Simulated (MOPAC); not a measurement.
# PM6-D3 run of GeH2OF2 (SMILES [OH][GeH]([F])[F])

What is the adiabatic ionisation energy of GeH2OF2 at PM6-D3? 

Program for the calculation: MOPAC 23.2.5.

1 further run of the same task is left out (set aside as unsound or not needed).

### 1 Starting point

GeH2OF2 has 6 atoms, charge 0, and is taken as a singlet. As SMILES, `[OH][GeH]([F])[F]`. All atoms were displaced at random from a relaxed shape. The run starts from this shape.

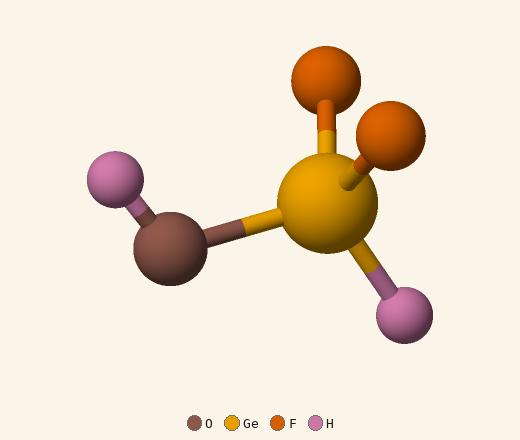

The structure, seen from a chosen angle (oxygen brown, germanium amber, fluorine orange, hydrogen pink).

### 2 A structure relaxation at PM6-D3

The input, run.mop:

```
GRADIENTS GNORM=0.05 EF PRECISE DISP CYCLES=300 PM6-D3 AUX(PRECISION=6) T=10M THREADS=1
F2GeH2O

O      0.099791 +1     1.044552 +1    -0.917249 +1
Ge     0.085205 +1    -0.115981 +1     0.403819 +1
F      1.047880 +1    -1.444605 +1    -0.035467 +1
F     -1.509352 +1    -0.782098 +1     0.562871 +1
H     -0.224961 +1     0.693845 +1    -1.765415 +1
H      0.533572 +1     0.534690 +1     1.700794 +1
```

Started as:

```
$ mopac run.mop
```

run.out:

```text
MOPAC v23.2.5
PM6-D3 CALCULATION RESULTS
[...]
 *  GNORM      - EXIT WHEN GRADIENT NORM DROPS BELOW 0.050
[...]
           Empirical Formula: H2 O Ge F2  =     6 atoms
      MOLECULAR POINT GROUP   :   C1
[...]
 CYCLE:     1 TIME:   0.004 TIME LEFT: 10.00M  GRAD.:    64.587 HEAT: -195.9689
[...]
 CYCLE:    28 TIME:   0.000 TIME LEFT: 10.00M  GRAD.:     0.028 HEAT: -199.7884
[...]
     SCF FIELD WAS ACHIEVED
[...]
                              SUM =       -199.78844 KCAL/MOL = FINAL HEAT OF FORMATION
          TOTAL ENERGY            =      -1343.85822 EV
          ELECTRONIC ENERGY       =      -2784.41893 EV
          CORE-CORE REPULSION     =       1440.56071 EV
          COSMO AREA              =         99.25 SQUARE ANGSTROMS
          COSMO VOLUME            =         85.12 CUBIC ANGSTROMS
          GRADIENT NORM           =          0.02806          =       0.01145 PER ATOM
          IONIZATION POTENTIAL    =         12.538161 EV
          HOMO LUMO ENERGIES (EV) =        -12.538  0.290
          NO. OF FILLED LEVELS    =         13
          MOLECULAR WEIGHT        =        128.6020         POINT GROUP:  Cs
[...]
                             CARTESIAN COORDINATES
   1    O        0.054661317     0.936003914    -0.915847598
   2   Ge        0.092736329    -0.109008192     0.459285950
   3    F        1.061020021    -1.426359703    -0.080867812
   4    F       -1.508064205    -0.741007759     0.512425168
   5    H       -0.187793426     0.789079612    -1.796682575
   6    H        0.549656352     0.555148619     1.671884438
           Empirical Formula: H2 O Ge F2  =     6 atoms
      MOLECULAR POINT GROUP   :   Cs
[...]
              NET ATOMIC CHARGES AND DIPOLE CONTRIBUTIONS
  ATOM NO.   TYPE          CHARGE      No. of ELECS.   s-Pop       p-Pop
    1          O          -0.773913        6.7739     1.68118     5.09274
    2         Ge           1.420345        2.5797     1.07873     1.50092
    3          F          -0.508070        7.5081     1.96224     5.54583
    4          F          -0.508090        7.5081     1.96224     5.54585
    5          H           0.358368        0.6416     0.64163
    6          H           0.011359        0.9886     0.98864
 DIPOLE           X         Y         Z       TOTAL
 POINT-CHG.     1.227     2.455     2.483     3.701
 HYBRID        -0.312    -0.405    -0.883     1.020
 SUM            0.916     2.050     1.601     2.757
[...]
 * JOB ENDED NORMALLY *
[...]
```

Run time: 0.06 s. Hardware: 1 thread of Intel Xeon 6975P-C (Granite Rapids), shared host.

The path in brief:

| step | energy from the first frame kept (eV) | largest force (eV/Å) |
| --- | --- | --- |
| 0 | 0.0000 | 2.1112 |
| 2 | -0.0967 | 1.7459 |
| 4 | -0.1596 | 0.2122 |
| 6 | -0.1626 | 0.0940 |
| 8 | -0.1647 | 0.0705 |
| 10 | -0.1653 | 0.0249 |
| 12 | -0.1655 | 0.0205 |
| 14 | -0.1656 | 0.0066 |
| 16 | -0.1656 | 0.0072 |
| 18 | -0.1656 | 0.0043 |
| 20 | -0.1656 | 0.0030 |
| 22 | -0.1656 | 0.0033 |
| 24 | -0.1656 | 0.0024 |
| 26 | -0.1656 | 0.0015 |
| 27 | -0.1656 | 0.0007 |

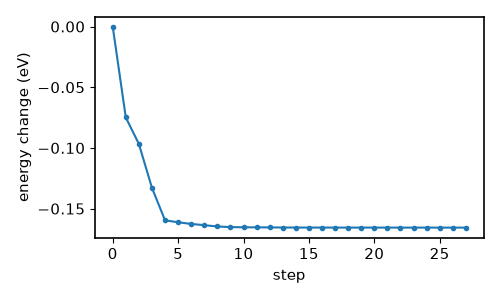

Energy along the run.

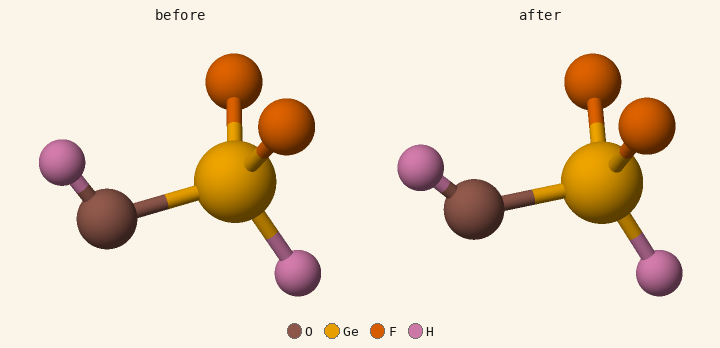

Before and after, at one scale.

After the run. Bond lengths: O1–Ge2 1.728 Å, Ge2–F3 1.722 Å, Ge2–F4 1.722 Å, O1–H5 0.925 Å, Ge2–H6 1.456 Å. Angles: O1–Ge2–F3 103.0°, O1–Ge2–F4 103.1°, F3–Ge2–F4 104.6°, O1–Ge2–H6 113.2°, F3–Ge2–H6 115.7°, F4–Ge2–H6 115.7°, Ge2–O1–H5 131.9°.

### 3 The doublet cation: a geometry optimisation at PM6-D3

The input, mol.mop:

```
PM6-D3 DOUBLET CYCLES=300 GNORM=0.05 DISP CHARGE=1 UHF AUX(PRECISION=6) T=10M THREADS=1
F2GeH2O charge 1

O 0.054661 1 0.936004 1 -0.915848 1
Ge 0.092736 1 -0.109008 1 0.459286 1
F 1.061020 1 -1.426360 1 -0.080868 1
F -1.508064 1 -0.741008 1 0.512425 1
H -0.187793 1 0.789080 1 -1.796683 1
H 0.549656 1 0.555149 1 1.671884 1
```

Started as:

```
$ mopac mol.mop
```

mol.out:

```text
MOPAC v23.2.5
PM6-D3 CALCULATION RESULTS
[...]
 *  GNORM      - EXIT WHEN GRADIENT NORM DROPS BELOW 0.050
[...]
           Empirical Formula: H2 O Ge F2  =     6 atoms
      MOLECULAR POINT GROUP   :   Cs
[...]
 CYCLE:     1 TIME:   0.016 TIME LEFT: 10.00M  GRAD.:   115.078 HEAT:  85.70518
[...]
 CYCLE:    53 TIME:   0.000 TIME LEFT: 10.00M  GRAD.:     0.038 HEAT:  53.31861
[...]
     SCF FIELD WAS ACHIEVED
[...]
                              SUM =         53.31860 KCAL/MOL = FINAL HEAT OF FORMATION
          TOTAL ENERGY            =      -1332.87962 EV
          ELECTRONIC ENERGY       =      -2789.02027 EV
          CORE-CORE REPULSION     =       1456.14065 EV
          COSMO AREA              =        101.86 SQUARE ANGSTROMS
          COSMO VOLUME            =         89.39 CUBIC ANGSTROMS
          GRADIENT NORM           =          0.03814          =       0.01557 PER ATOM
          IONIZATION POTENTIAL    =         18.191222 EV
          ALPHA SOMO LUMO (EV)    =        -18.830 -6.288
          BETA  SOMO LUMO (EV)    =        -18.191 -9.254
          NO. OF ALPHA ELECTRONS  =         13
          NO. OF BETA  ELECTRONS  =         12
          MOLECULAR WEIGHT        =        128.6020         POINT GROUP:  C1
[...]
                             CARTESIAN COORDINATES
   1    O        0.078382373     0.839836316    -1.049524698
   2   Ge        0.112013744    -0.203964660     0.679644213
   3    F        1.049031912    -1.254226416    -0.254859562
   4    F       -1.509338231    -0.539854336     0.347488502
   5    H       -0.420685882     0.381285892    -1.829833159
   6    H        0.582016460     0.531283968     1.839046773
           Empirical Formula: H2 O Ge F2  =     6 atoms
      MOLECULAR POINT GROUP   :   C1
[...]
              NET ATOMIC CHARGES AND DIPOLE CONTRIBUTIONS
  ATOM NO.   TYPE          CHARGE      No. of ELECS.   s-Pop       p-Pop
    1          O          -0.066250        6.0663     1.88320     4.18305
    2         Ge           1.515438        2.4846     1.13837     1.34619
    3          F          -0.432367        7.4324     1.96098     5.47139
    4          F          -0.442942        7.4429     1.96053     5.48241
    5          H           0.363649        0.6364     0.63635
    6          H           0.062472        0.9375     0.93753
 DIPOLE           X         Y         Z       TOTAL
 POINT-CHG.     1.233     4.117     1.145     4.447
 HYBRID        -0.372    -0.595    -0.642     0.951
 SUM            0.861     3.522     0.504     3.660
[...]
                    (S**2)  =    0.769395
[...]
 * JOB ENDED NORMALLY *
[...]
```

It took 0.08 s on 1 thread of Intel Xeon 6975P-C (Granite Rapids), shared host.

The path in brief:

| step | energy from the first frame kept (eV) | largest force (eV/Å) |
| --- | --- | --- |
| 0 | 0.0000 | 4.2695 |
| 3 | -0.8801 | 0.8828 |
| 6 | -1.0378 | 0.5675 |
| 9 | -1.1775 | 1.2486 |
| 12 | -1.3374 | 0.1650 |
| 15 | -1.3724 | 0.2198 |
| 18 | -1.3859 | 0.1561 |
| 21 | -1.3961 | 0.1093 |
| 24 | -1.4037 | 0.0276 |
| 27 | -1.4039 | 0.0134 |
| 30 | -1.4039 | 0.0278 |
| 33 | -1.4041 | 0.0093 |
| 36 | -1.4041 | 0.0079 |
| 39 | -1.4042 | 0.0160 |
| 42 | -1.4043 | 0.0118 |
| 45 | -1.4043 | 0.0065 |
| 48 | -1.4044 | 0.0047 |
| 51 | -1.4044 | 0.0014 |
| 52 | -1.4044 | 0.0010 |

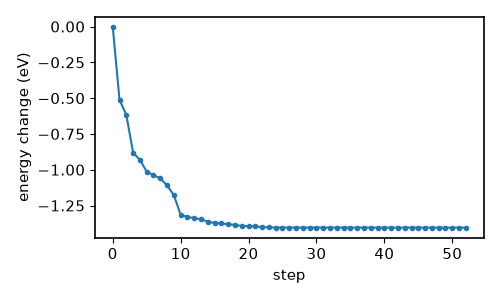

Energy along the run.

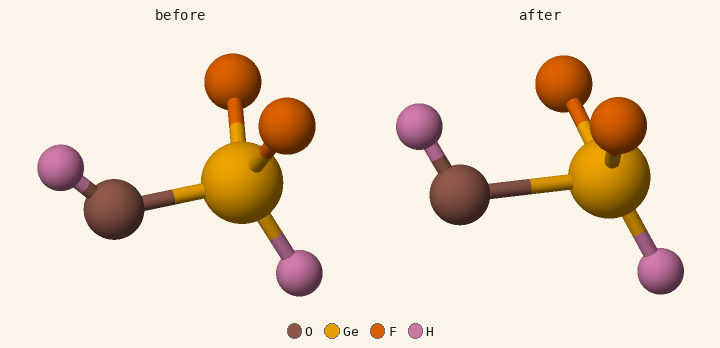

Before and after, at one scale.

After the run. Bond lengths: O1–Ge2 2.020 Å, Ge2–F3 1.689 Å, Ge2–F4 1.689 Å, O1–H5 1.034 Å, Ge2–H6 1.451 Å. Angles: O1–Ge2–F3 81.8°, O1–Ge2–F4 85.3°, F3–Ge2–F4 107.5°, O1–Ge2–H6 115.3°, F3–Ge2–H6 125.3°, F4–Ge2–H6 124.7°, Ge2–O1–H5 115.2°.

### 4 Summary of results

At PM6-D3:

| quantity | value |
| --- | --- |
| run 1, PM6-D3: total energy at the end | -49.38588 Eh |
| run 1, PM6-D3: dipole moment | 2.76 D |
| run 1, PM6-D3: HOMO energy | -12.54 eV |
| run 1, PM6-D3: LUMO energy | 0.29 eV |
| run 1, PM6-D3: HOMO–LUMO gap | 12.83 eV |
| run 1, PM6-D3: dispersion energy | -3.21 kJ/mol |
| run 1, PM6-D3: heat of formation | -199.8 kcal/mol |
| doublet cation: total energy at the end | -48.98242 Eh |
| doublet cation: HOMO energy (over α and β) | -18.19 eV |
| doublet cation: LUMO energy (over α and β) | -9.25 eV |
| doublet cation: dispersion energy | -3.33 kJ/mol |
| doublet cation: heat of formation | 53.3 kcal/mol |
| doublet cation: ⟨S²⟩ | 0.769 |
| adiabatic ionisation energy (to the doublet cation, no zero-point term) | 10.976 eV |

In words: The adiabatic ionisation energy (to the doublet cation, no zero-point term) is 10.98 eV (1059 kJ/mol). The optimisation (run 1, PM6-D3) took 27 steps and changed the energy by -0.166 eV. The optimisation (doublet cation) took 52 steps and changed the energy by -1.404 eV.
